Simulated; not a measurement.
## Run report: WCl3O, single-point calculation

- system: WCl3O, multiplicity 2
- method: MP2/def2-SVP, UHF, core potentials def2-SVP

The geometry was optimised with PBE0/def2-SVP.

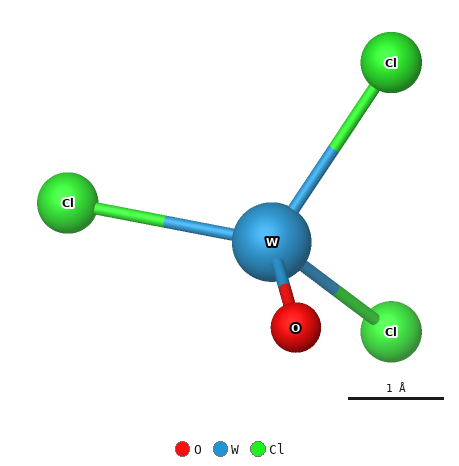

The structure as given in the input (ball-and-stick view, seen at a tilt). Sticks mark near contacts.

**Key numbers**

```tsv
quantity	value
outcome	converged
total energy	−1520.343471 hartree
SCF energy	−1519.418555 hartree
MP2 energy	−1520.343471 hartree
correlation energy	−0.924915 hartree
basis functions	100
⟨S²⟩	0.780
SCF solution under orbital rotations	stable
hardware	8 threads of Arm Neoverse V2, 24 GiB of memory available, shared host
wall time	1.7 s (CPU time 11 s)
peak memory	0.31 GiB
```

**The input**
```yaml
basis:
  gaussian:
    orbitals: def2-SVP
crystal:
  periodic: [false, false, false]
  atoms:
    - symbol: O
      position_ang: [-0.052351, -1.871901, 0.371936]
    - symbol: W
      position_ang: [-0.277964, -0.213029, 0.269933]
    - symbol: Cl
      position_ang: [1.757171, 0.760710, 0.583408]
    - symbol: Cl
      position_ang: [-1.397885, 0.608978, -1.533172]
    - symbol: Cl
      position_ang: [-1.158161, 0.465802, 2.258146]
magnetization:
  spin_polarized: true
  initial_magnetization: 1
correlation:
  method: mp2
  frozen_orbitals: {Cl: 5, O: 1, W: 0}
```

Launch command:
```bash
dft run in.yaml --threads 8 --pin off --max-ram 17400MiB --events-out events.jsonl --progress --plain --runs-dir runs
```

**Log**
```
Functional definition: HF
  name "HF"
  exchange = exact_x
  correlation = 0
917 factors; integrals over basis functions are off by at most 8.3e-4 eV
mean field evaluation 1: about -41337.5281 eV, gradient 4.2e1 eV
mean field evaluation 2: about -41337.7435 eV, gradient 4.2e1 eV
mean field evaluation 4: about -41345.3203 eV, gradient 3.6e0 eV
mean field evaluation 8: about -41345.4610 eV, gradient 7.5e-1 eV
mean field evaluation 16: about -41345.4852 eV, gradient 1.5e-3 eV
mean field evaluation 32: about -41344.8720 eV, gradient 5.5e-3 eV
mean field -41345.48517726 eV, -1519.4185552878 hartree, gradient 4.2e-6 eV, S^2 0.779632; 5 other end points of the search recorded, 0 dependent functions left out
16 core orbitals not correlated: weight in the atoms' cores, before any rotation towards them, 1.000 or more for the frozen orbitals, at most 0.000 for the correlated occupied ones
reference -41345.48517726 eV, -1519.4185552878 hartree; 21, 20 occupied and 63, 64 virtual orbitals, 917 factors
second order -25.16823062 eV of doubles, -0.00000000 eV of singles
Total energy: -41370.65340787 eV, -1520.3434707033 hartree
```
